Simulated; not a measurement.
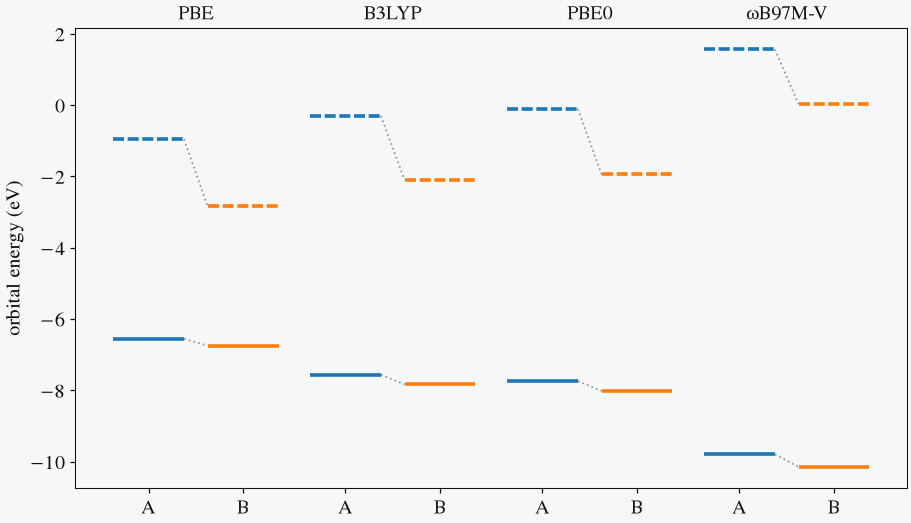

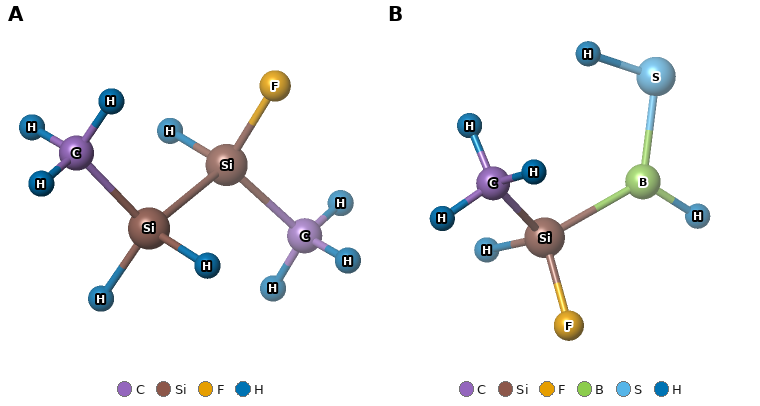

One change: A, C₂H₉FSi₂ (SMILES C[SiH2][Si@H](C)F), becomes B, CH₆BFSSi (SMILES C[Si@H](F)BS). CH₅Si (bound through Si) on Si is replaced by BH₂S (bound through B). HOMO (solid) and LUMO (dashed) computed in def2-TZVPP at PBE0-D4/def2-TZVP geometries, both minima by their frequencies, gas phase. Empty levels above zero depend strongly on the basis.

> What does the change do to HOMO and LUMO?

PBE: the HOMO falls by 0.19 eV, the LUMO falls by 1.88 eV, and the separation goes from 5.60 to 3.91 eV. B3LYP: the HOMO falls by 0.27 eV, the LUMO falls by 1.80 eV, and the separation goes from 7.26 to 5.73 eV. PBE0: the HOMO falls by 0.28 eV, the LUMO falls by 1.84 eV, and the separation goes from 7.63 to 6.07 eV. ωB97M-V: the HOMO falls by 0.36 eV, the LUMO falls by 1.54 eV, and the separation goes from 11.36 to 10.18 eV.

> Do the functionals agree on the effect?

They agree on the direction for both levels; the HOMO shift lies between −0.36 and −0.19 eV and the LUMO shift between −1.88 and −1.54 eV, while the separations themselves differ by up to 6.3 eV between functionals.

Known limits of this run: one conformer of each flexible molecule.
